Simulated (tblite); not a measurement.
# CHF3O (SMILES OC(F)(F)F): GFN1-xTB

What is the electronic atomisation energy of CHF3O at GFN1-xTB? 

The results are computed with tblite 0.8.0.

12 further runs of the same task are left out: 12 set aside as unsound or not needed.

### Step 1. The system as given

CHF3O: 6 atoms, total charge 0, spin state singlet. SMILES: `OC(F)(F)F`. The shape was relaxed beforehand at GFN1-xTB.

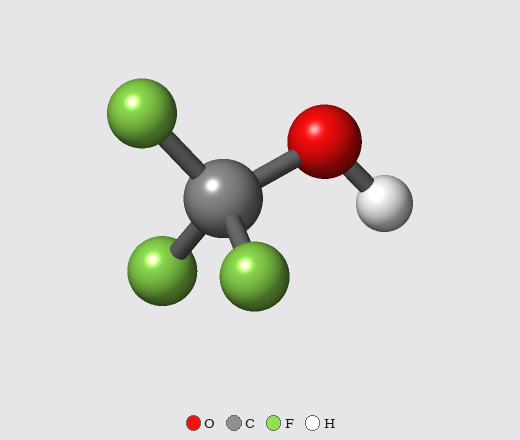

Viewed from a chosen angle; oxygen red, carbon grey, fluorine green, hydrogen white.

### Step 2. Vibrational wavenumbers at GFN1-xTB

File molecule.xyz:

```xyz
6
start geometry
O     -0.275350     0.236724     1.023010
C      0.126376    -0.219574    -0.160358
F     -0.887349    -0.295292    -1.040516
F      0.655312    -1.424781    -0.039261
F      1.045010     0.584563    -0.723844
H     -0.664000     1.118460     0.941068
```

File job.py:

```python
# GFN1-xTB harmonic vibrations
import json
import numpy as np
from tblite.interface import Calculator
from tblite.interface import symbols_to_numbers
from ase.data import atomic_masses

symbols = list(map(str, np.loadtxt("molecule.xyz", skiprows=2, usecols=0, dtype=str, ndmin=1)))
numbers = np.array(symbols_to_numbers(symbols))
positions = np.loadtxt("molecule.xyz", skiprows=2, usecols=(1, 2, 3), ndmin=2) / 0.5291772

calc = Calculator("GFN1-xTB", numbers, positions, charge=0, uhf=0)
calc.set("verbosity", 0)
calc.set("accuracy", 0.01)
wfn = calc.singlepoint()
h = 0.005  # bohr
n = positions.size
H, D = np.zeros((n, n)), np.zeros((n, 3))
for a in range(n):
    g, d = [], []
    for sign in (1, -1):
        x = positions.ravel().copy()
        x[a] += sign * h
        calc.update(x.reshape(-1, 3))
        y = calc.singlepoint()
        g.append(y.get('gradient').ravel())
        d.append(y.get('dipole'))
    H[a], D[a] = (g[0] - g[1]) / (2 * h), (d[0] - d[1]) / (2 * h)
mass = np.repeat(atomic_masses[numbers], 3)
H = (H + H.T) / 2 / np.sqrt(np.outer(mass, mass))
# project out translations and rotations
com = positions - atomic_masses[numbers] @ positions / atomic_masses[numbers].sum()
T = [np.tile(v, len(numbers)) for v in np.eye(3)] + [np.cross(com, v).ravel() for v in np.eye(3)]
U, sv, _ = np.linalg.svd((np.array(T) * np.sqrt(mass)).T)
Q = U[:, (sv > 1e-3 * sv.max()).sum():]
w, V = np.linalg.eigh(Q.T @ H @ Q)
freq = np.sign(w) * np.sqrt(np.abs(w)) * 5140.487
inten = (((Q @ V).T / np.sqrt(mass)) @ D) ** 2
inten = inten.sum(axis=1) * 974.88
print(f"E = {wfn.get('energy'):.8f} Eh, max gradient {np.abs(wfn.get('gradient')).max():.2e} Eh/bohr")
print("mode   frequency/cm^-1   IR/(km/mol)")
for i, (v, s) in enumerate(zip(freq, inten), 1):
    print(f"{i:4d} {v:14.2f} {s:14.3f}")
zpe = freq[freq > 0].sum() / 2 / 219474.63
print(f"imaginary modes: {(freq < -10).sum()}, zero-point energy {zpe:.6f} Eh = {zpe * 2625.4996:.4f} kJ/mol")
out = {k: np.asarray(wfn.get(k)).tolist() for k in ("energy", "gradient", "charges", "dipole", "orbital-energies", "orbital-occupations")}
out.update(symbols=symbols, positions=(positions * 0.529177210903).tolist(), frequencies=freq.tolist(), intensities=inten.tolist(), zpe=zpe)
json.dump(out, open("results.json", "w"))
```

Launch:

```sh
$ python job.py
```

The program printed:

```text
E = -22.79912867 Eh, max gradient 2.13e-05 Eh/bohr
mode   frequency/cm^-1   IR/(km/mol)
   1         183.13        225.235
   2         399.98          9.392
   3         413.59         20.111
   4         538.16         50.700
   5         577.78         24.018
   6         581.98         45.904
   7         875.66         26.456
   8         973.33        122.340
   9        1066.98        518.133
  10        1215.91        708.946
  11        1270.68        340.814
  12        3607.84        116.281
imaginary modes: 0, zero-point energy 0.026666 Eh = 70.0116 kJ/mol
```

Wall time 0.51 s (1 thread of Intel Xeon at 2.70GHz, shared host).

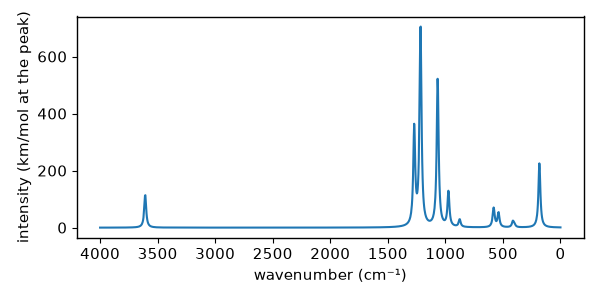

Harmonic infrared spectrum, unscaled, lines broadened by 10 cm⁻¹.

### Step 3. The C atom: a single-point energy at GFN1-xTB

File run.py:

```python
# GFN1-xTB single point
import json
import numpy as np
from tblite.interface import Calculator
from tblite.interface import symbols_to_numbers

geometry = """
C      0.000000     0.000000     0.000000
"""
lines = [l.split() for l in geometry.strip().splitlines()]
symbols = [l[0] for l in lines]
numbers = np.array(symbols_to_numbers(symbols))
positions = np.array([l[1:4] for l in lines], float) / 0.52917721

calculator = Calculator("GFN1-xTB", numbers, positions, charge=0, uhf=2)
calculator.set("verbosity", 0)
calculator.set("accuracy", 0.1)
calculator.add("spin-polarization", 1.0)
sp = calculator.singlepoint()

print(f"Energy: {sp.get('energy') * 2625.4996:.8f} kJ/mol")
eps = np.atleast_2d(sp.get("orbital-energies")) * 27.211386
occ = np.atleast_2d(sp.get("orbital-occupations"))
filled = occ.sum(axis=0) if eps.shape[0] == 1 else occ[0]
homo = np.nonzero(filled > 0.5)[0].max()
print(f"HOMO {eps[0, homo]:.4f} eV")
if homo + 1 < eps.shape[1]:
    print(f"LUMO {eps[0, homo + 1]:.4f} eV, gap {eps[0, homo + 1] - eps[0, homo]:.4f} eV")
mu = sp.get("dipole") * 2.541746
print(f"|mu|: {np.linalg.norm(mu):.4f} D, components " + " ".join(f"{c:.4f}" for c in mu))
q = sp.get("charges")
print("Charges:", " ".join(f"{s}{i + 1}={c:+.4f}" for i, (s, c) in enumerate(zip(symbols, q))))
out = {k: np.asarray(sp.get(k)).tolist() for k in ("energy", "gradient", "charges", "dipole", "orbital-energies", "orbital-occupations")}
out.update(symbols=symbols, positions=(positions * 0.529177210903).tolist())
json.dump(out, open("results.json", "w"))
```

Run the same way, it converges to -1.78467 Eh (log not shown).

### Step 4. The F atom: the energy at GFN1-xTB

File run.py:

```python
import json
import numpy as np
from ase import Atoms
from ase.units import Bohr
from tblite.ase import TBLite
from ase.units import Hartree
from ase.units import Debye

atoms = Atoms(["F"], positions=Bohr * np.array([
    [0.000000, 0.000000, 0.000000],
]))
start = atoms.get_positions()

atoms.calc = TBLite(
    method="GFN1-xTB",
    charge=0,
    multiplicity=2,
    accuracy=0.1,
    spin_polarization=1.0,
)
print(f"Potential energy: {atoms.get_potential_energy() / Hartree:.6f} Eh")
print(f"Dipole: {np.linalg.norm(atoms.get_dipole_moment()) / Debye:.4f} D")
for a, q in zip(atoms, atoms.get_charges()):
    print(f"{a.symbol}{a.index + 1} {q:+.4f}")
json.dump(dict(energy=atoms.get_potential_energy(), forces=atoms.get_forces().tolist(), dipole=atoms.get_dipole_moment().tolist(), charges=atoms.get_charges().tolist(),
               symbols=atoms.get_chemical_symbols(), start=start.tolist(), final=atoms.positions.tolist()), open("results.json", "w"))
```

Run the same way, it converges to -5.01191 Eh (log not shown).

### Step 5. The H atom: the energy at GFN1-xTB

File start.xyz:

```xyz
1
start geometry
H      0.000000     0.000000     0.000000
```

File job.py:

```python
import json
import numpy as np
from tblite.interface import Calculator
from tblite.interface import symbols_to_numbers

symbols = list(map(str, np.loadtxt("start.xyz", skiprows=2, usecols=0, dtype=str, ndmin=1)))
numbers = np.array(symbols_to_numbers(symbols))
positions = np.loadtxt("start.xyz", skiprows=2, usecols=(1, 2, 3), ndmin=2) / 0.52917721

xtb = Calculator("GFN1-xTB", numbers, positions, charge=0, uhf=1)
xtb.set("accuracy", 0.1)
xtb.add("spin-polarization", 1.0)
wfn = xtb.singlepoint()

print(f"Energy: {wfn.get('energy') * 2625.4996:.8f} kJ/mol")
eps = np.atleast_2d(wfn.get("orbital-energies")) * 27.211386
occ = np.atleast_2d(wfn.get("orbital-occupations"))
filled = occ.sum(axis=0) if eps.shape[0] == 1 else occ[0]
homo = np.nonzero(filled > 0.5)[0].max()
print("  MO   occupation   energy/eV")
for i in range(max(0, homo - 4), min(eps.shape[1], homo + 5)):
    print(f"{i + 1:4d} {filled[i]:10.4f} {eps[0, i]:12.4f}")
mu = wfn.get("dipole") * 2.541746
print(f"dipole: {np.linalg.norm(mu):.4f} D, components " + " ".join(f"{c:.4f}" for c in mu))
q = wfn.get("charges")
print("Charges:", " ".join(f"{s}{i + 1}={c:+.4f}" for i, (s, c) in enumerate(zip(symbols, q))))
out = {k: np.asarray(wfn.get(k)).tolist() for k in ("energy", "gradient", "charges", "dipole", "orbital-energies", "orbital-occupations")}
out.update(symbols=symbols, positions=(positions * 0.529177210903).tolist())
json.dump(out, open("results.json", "w"))
```

Run the same way, it converges to -0.43724 Eh (log not shown).

### Step 6. The O atom: a single-point energy at GFN1-xTB

File run.py:

```python
"""GFN1-xTB single point"""
import json
import numpy as np
from tblite.interface import Calculator

symbols = ["O"]
numbers = np.array([8])
positions = np.array([  # bohr
    [0.000000, 0.000000, 0.000000],
])

calculator = Calculator("GFN1-xTB", numbers, positions, charge=0, uhf=2)
calculator.set("accuracy", 0.1)
calculator.add("spin-polarization", 1.0)
result = calculator.singlepoint()

print(f"Total energy: {result.get('energy') * 627.5095:.8f} kcal/mol")
eps = np.atleast_2d(result.get("orbital-energies")) * 27.211386
occ = np.atleast_2d(result.get("orbital-occupations"))
filled = occ.sum(axis=0) if eps.shape[0] == 1 else occ[0]
homo = np.nonzero(filled > 0.5)[0].max()
print(f"HOMO {eps[0, homo]:.4f} eV")
if homo + 1 < eps.shape[1]:
    print(f"LUMO {eps[0, homo + 1]:.4f} eV, gap {eps[0, homo + 1] - eps[0, homo]:.4f} eV")
mu = result.get("dipole") * 2.541746
print(f"Dipole moment: {np.linalg.norm(mu):.4f} D, components " + " ".join(f"{c:.4f}" for c in mu))
q = result.get("charges")
print("Charges:", " ".join(f"{s}{i + 1}={c:+.4f}" for i, (s, c) in enumerate(zip(symbols, q))))
out = {k: np.asarray(result.get(k)).tolist() for k in ("energy", "gradient", "charges", "dipole", "orbital-energies", "orbital-occupations")}
out.update(symbols=symbols, positions=(positions * 0.529177210903).tolist())
json.dump(out, open("results.json", "w"))
```

Run the same way, it converges to -4.40654 Eh (log not shown).

### Step 7. What came out

At GFN1-xTB:

| quantity | value |
| --- | --- |
| molecule: total energy | -22.79913 Eh |
| molecule: dipole moment | 2.70 D |
| molecule: HOMO energy | -15.64 eV |
| molecule: LUMO energy | -4.49 eV |
| molecule: HOMO–LUMO gap | 11.15 eV |
| molecule: largest force on an atom | 0.001 eV/Å |
| molecule: lowest harmonic wavenumber | 183 cm⁻¹ |
| molecule: highest harmonic wavenumber | 3608 cm⁻¹ |
| molecule: zero-point energy | 70.0 kJ/mol |
| C atom: total energy | -1.78467 Eh |
| C atom: dipole moment | 0.00 D |
| C atom: HOMO energy (as the program lists it) | -11.29 eV |
| C atom: largest force on an atom | 0.000 eV/Å |
| F atom: total energy | -5.01191 Eh |
| F atom: dipole moment | 0.00 D |
| F atom: largest force on an atom | 0.000 eV/Å |
| H atom: total energy | -0.43724 Eh |
| H atom: dipole moment | 0.00 D |
| H atom: HOMO energy (as the program lists it) | -12.87 eV |
| H atom: largest force on an atom | 0.000 eV/Å |
| O atom: total energy | -4.40654 Eh |
| O atom: dipole moment | 0.00 D |
| O atom: HOMO energy (as the program lists it) | -19.40 eV |
| O atom: largest force on an atom | 0.000 eV/Å |
| electronic atomisation energy | 30.884 eV |

What this shows: Taking the molecule apart into free atoms costs 30.88 eV (712 kcal/mol), before zero-point energy and without spin-orbit coupling. Tight-binding and semi-empirical models aren't fitted to free atoms, so this value can be far from the true one. All 12 modes (molecule) are real, so the shape is a minimum at this level.
